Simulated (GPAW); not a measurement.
# PBEsol-D3(BJ)/dzp (scalar-relativistic datasets) run of C2H2AlF (SMILES C#[C][AlH][F])

Wanted: a geometry optimisation of C2H2AlF. The job is set up through an ASE script.

The calculation is run with GPAW 26.7.0.

3 further runs of the same task are left out: 1 that didn't finish, 2 set aside as unsound or not needed.

**1. Starting point**

C2H2AlF: 6 atoms, total charge 0, spin state singlet. SMILES: `C#[C][AlH][F]`. All atoms were displaced at random from a relaxed shape. The run starts from this shape.

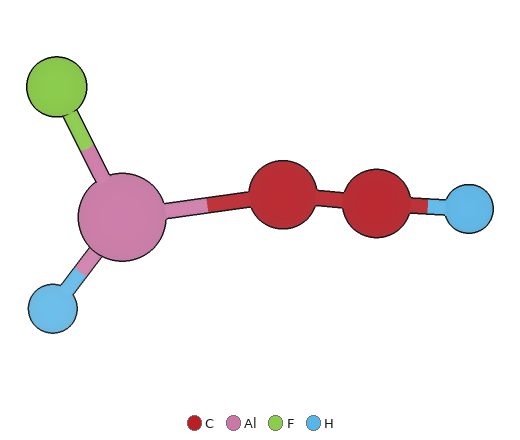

The structure, seen from a chosen angle (carbon red, aluminium pink, fluorine green, hydrogen blue).

**2. A geometry optimisation at PBEsol-D3(BJ)/dzp (scalar-relativistic datasets)**

Input file calc.py:

```python
from ase.calculators.mixing import SumCalculator
from ase.io import write
from ase.io.zmatrix import parse_zmatrix
from ase.optimize.sciopt import SciPyFminCG
from dftd3.ase import DFTD3
from gpaw import GPAW, setup_paths
from gpaw.atom.configurations import parameters
from gpaw.atom.generator import Generator

# Atomic positions
zmat = """
C
C 1 r2
Al 2 r3 1 a3
F 3 r4 2 a4 1 d4
H 1 r5 4 a5 3 d5
H 3 r6 4 a6 2 d6
"""
values = dict(r2=1.12937, r3=1.943552, a3=166.15871, r4=1.839277, a4=107.53895, d4=143.76134, r5=1.10634, a5=162.48383, d5=177.71702, r6=1.464778, a6=120.11306, d6=-173.37527)
mol = parse_zmatrix(zmat, defs=values)
mol.center(vacuum=4.5)

# Generate the setups first
for symbol in ['Al', 'C', 'F', 'H']:
    Generator(symbol, xcname='PBEsol', scalarrel=True, nofiles=True, txt=None).run(**parameters[symbol])
setup_paths.insert(0, '.')

# DFT calculator
calc = GPAW(mode='lcao',
            basis='dzp',
            h=0.18,
            xc='PBEsol',
            maxiter=150,
            symmetry='off',
            txt='-')
mol.calc = SumCalculator([DFTD3(method='PBEsol', damping='d3bj'), calc])

opt = SciPyFminCG(mol, trajectory='mol.traj')
converged = opt.run(fmax=0.02, steps=60)
print('Converged:', converged)
print(f'Final energy: {mol.get_potential_energy():.5f} eV')
print(f'r(H5-Al2) = {mol.get_distance(5, 2):.4f} Ang')
print(f'r(Al2-C1)               {mol.get_distance(2, 1):.4f} Ang')
write('relaxed.xyz', mol)
```

Command:

```
$ python calc.py > calc.log
```

The program printed:

```text
[...]
Number of symmetries: 1
[...]
  Number of IBZ points: 1
[...]
basis functions: 62
Spin-components: 1 (collinear spins)
Bands:           16
[...]
  Valence electrons: 20.0
[...]
  Grid points: [76 64 60]
  Charge: 0.0  # |e|
[...]
    cutoffs:
[...]
occupation numbers:
  # Zero width
[...]
xc functional:
  name: PBEsol with 2 nearest neighbor stencil
[...]
|iter     |     time |      energy | eigst |  dens |
[...]
|iter:   1| 00:00:04 |  -32.983128 |      c|       |
[...]
Converged in 10 steps
[...]
dipole moment: (-0.297308, 0.425201, -0.280120)  # |e|*Ang
Fermi level: -4.909
[...]
Converged in 10 steps
[...]
Converged in 2 steps
[...]
Converged in 2 steps
[...]
Converged in 5 steps
[...]
|iter:   4| 00:04:47 |  -30.872029c|      c| -4.00c|
Converged in 4 steps
[...]
Energy contributions relative to reference atoms: (reference = -11366.553628)
Energy contributions:
  Kinetic:          29.044251
  Coulomb:         -30.346710
  Zero:              0.375578
  External:          0.000000
  Xc:              -29.945148
  Entropy:           0.000000
  Spinorbit:         0.000000
  ----------------------------
  Free energy:     -30.872029
  Extrapolated:    -30.872029
dipole moment: (-0.328241, 0.185427, -0.171701)  # |e|*Ang
Fermi level: -4.741
Eigenvalues  # (at kpt = [0.000, 0.000, 0.000])
| band index |      eig [eV] | occ [0-2] |
|------------|---------------|-----------|
|          0 |       -28.061 |     2.000 |
|        ... |               |           |
|          2 |       -13.450 |     2.000 |
|          3 |       -11.358 |     2.000 |
|          4 |        -9.848 |     2.000 |
|          5 |        -9.244 |     2.000 |
|          6 |        -9.229 |     2.000 |
|          7 |        -7.930 |     2.000 |
|          8 |        -7.233 |     2.000 |
|          9 |        -7.094 |     2.000 |
|         10 |        -2.388 |     0.000 |
|         11 |        -1.146 |     0.000 |
[...]
Gap: 4.706 eV
Transition (v -> c):
[...]
Forces  # eV/Ang
|        x |        y |        z |
|----------|----------|----------|
| -0.00914 |  0.00025 |  0.00157 |  # C    0
| -0.01085 | -0.00028 | -0.00591 |  # C    1
|  0.01157 |  0.00061 |  0.00709 |  # Al   2
|  0.00404 |  0.00618 |  0.00945 |  # F    3
| -0.00373 |  0.00378 | -0.00220 |  # H    4
| -0.01024 | -0.00490 |  0.00347 |  # H    5
Force computation time: 0.203  # s
SciPyFminCG:   32 hh:mm:ss      -30.908728        0.012739
Converged: True
Final energy: -30.90873 eV
r(H5-Al2) = 1.5802 Ang
r(Al2-C1)               1.8929 Ang
```

It took 4.8 min on 1 thread of Arm Neoverse V2, shared host; peak memory 0.72 GiB.

The path in brief:

```
step  energy from the first frame kept (eV)  largest force (eV/Å)
   0                                 0.0000               14.4633
   2                                -1.0436                1.6730
   4                                -1.0848                0.3276
   6                                -1.1054                0.5440
   8                                -1.1117                0.1776
  10                                -1.1147                0.0832
  12                                -1.1160                0.1344
  14                                -1.1174                0.1116
  16                                -1.1215                0.2088
  18                                -1.1226                0.2647
  20                                -1.1240                0.1643
  22                                -1.1243                0.0383
  24                                -1.1245                0.0714
  26                                -1.1246                0.0319
  28                                -1.1247                0.0443
  30                                -1.1248                0.0233
  32                                -1.1248                0.0127
```

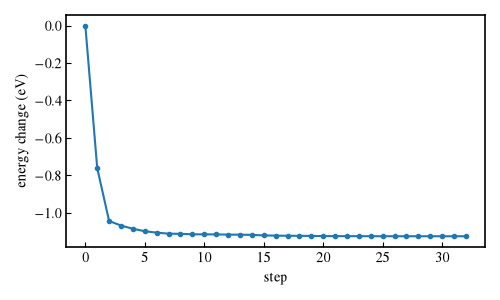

Energy along the run.

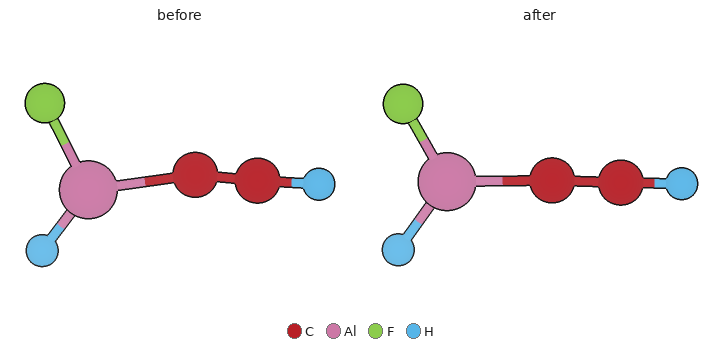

Before and after, at one scale.

After the run. Bond lengths: C1–C2 1.237 Å, C2–Al3 1.893 Å, Al3–F4 1.680 Å, C1–H5 1.096 Å, Al3–H6 1.580 Å. Angles: C1–C2–Al3 177.1°, C2–Al3–F4 116.9°, C2–C1–H5 179.1°, C2–Al3–H6 125.0°, F4–Al3–H6 118.1°.

**3. Results**

Level: PBEsol-D3(BJ)/dzp (scalar-relativistic datasets).

```
                                              quantity         value
energy as printed (from the program's reference atoms)   -30.9087 eV
                                         dipole moment        1.99 D
                                           HOMO energy      -7.09 eV
                                           LUMO energy      -2.39 eV
                                         HOMO–LUMO gap       4.71 eV
                                     dispersion energy  -3.54 kJ/mol
```

**Reading.** At the final geometry: Bond lengths: C1–C2 1.237 Å, C2–Al3 1.893 Å, Al3–F4 1.680 Å, C1–H5 1.096 Å, Al3–H6 1.580 Å. Angles: C1–C2–Al3 177.1°, C2–Al3–F4 116.9°, C2–C1–H5 179.1°, C2–Al3–H6 125.0°, F4–Al3–H6 118.1°. The optimisation took 32 steps and changed the energy by -1.125 eV.
